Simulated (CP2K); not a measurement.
# Carboxyacetonitrile: bond lengths and angles

Carboxyacetonitrile (C₃H₃NO₂), its geometry optimised with PBE in CP2K. Hydrogen atoms carry no label.

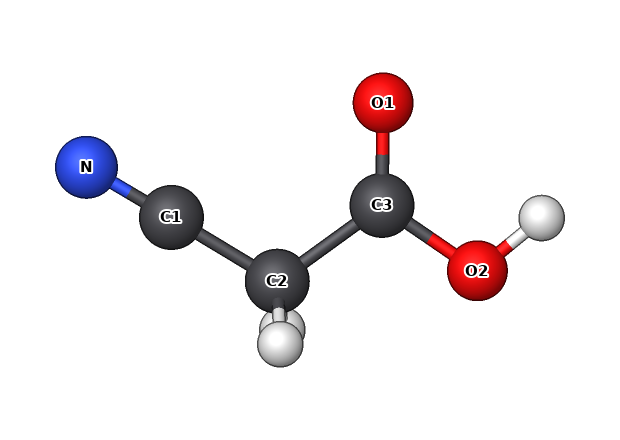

All atoms other than hydrogen lie in one plane, to within 0.01 Å. Among the bonds without hydrogen the shortest is an N–C bond with 1.162 Å, the longest a C–C bond with 1.525 Å.

| bond | length (Å) |
| --- | --- |
| N–C1 | 1.162 |
| C1–C2 | 1.454 |
| C2–C3 | 1.525 |
| C3–O1 | 1.210 |
| C3–O2 | 1.362 |

```
   angle  degrees
 N–C1–C2    179.5
C1–C2–C3    112.8
C2–C3–O1    126.7
C2–C3–O2    109.5
O1–C3–O2    123.8
```

Run time: 3.3 min on 2 threads of Arm Neoverse V1, shared host (CP2K, relaxation, PBE, C3H3NO2, 9 atoms, basis TZV2P-MOLOPT).
